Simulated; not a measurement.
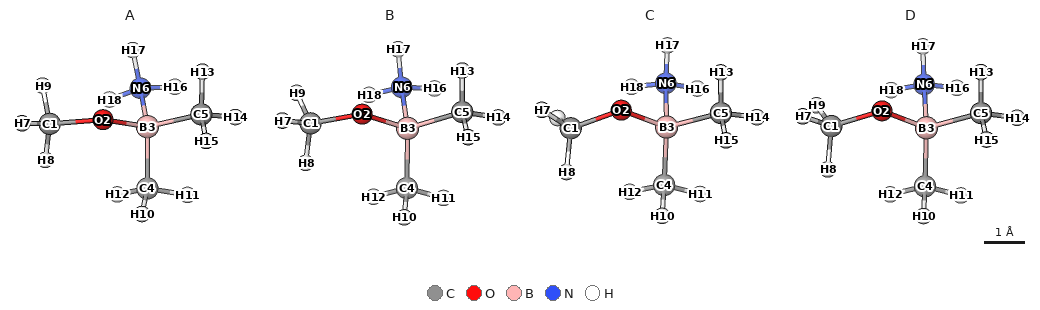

4 geometries from one relaxation of C3H12BNO (coarse preliminary run), in shuffled order. A ball-and-stick model, seen face on.

The start comes from a force field.

Level of theory: RKS PBE-D4/def2-SVP. Set-up: force threshold 0.03 eV/Å; at most 200 steps.

Put them in the order of the run, from the start to the converged end.

Answer. A, B, D, C. They are steps 0, 2, 4, 8, at +21.8 kcal/mol, +2.40 kcal/mol, +0.47 kcal/mol relative to the last. The largest move after the best rigid fit is that of H9, 0.90 Å. By element the largest moves are H 0.90 Å, O 0.29 Å, N 0.20 Å, C 0.20 Å, B 0.09 Å. Some distances before and after: B3–N6 1.529 → 1.737 Å, O2–B3 1.532 → 1.451 Å, C4–H10 1.033 → 1.111 Å, C1–O2 1.466 → 1.396 Å. Among the angles between lasting bonds that change: O2–B3–C4 106.9° → 117.7°, H8–C1–H9 115.6° → 106.1°, C4–B3–N6 114.0° → 104.5°. Among other motions, groups turn about O2–B3 by about 30°. Over 8 geometry steps the energy falls by 21.8 kcal/mol. Largest force component: 5 eV/Å at the start, 0.014 eV/Å at the end. Cost: 7.5 s on 4 threads of AMD EPYC 9R45 96-Core (shared host).
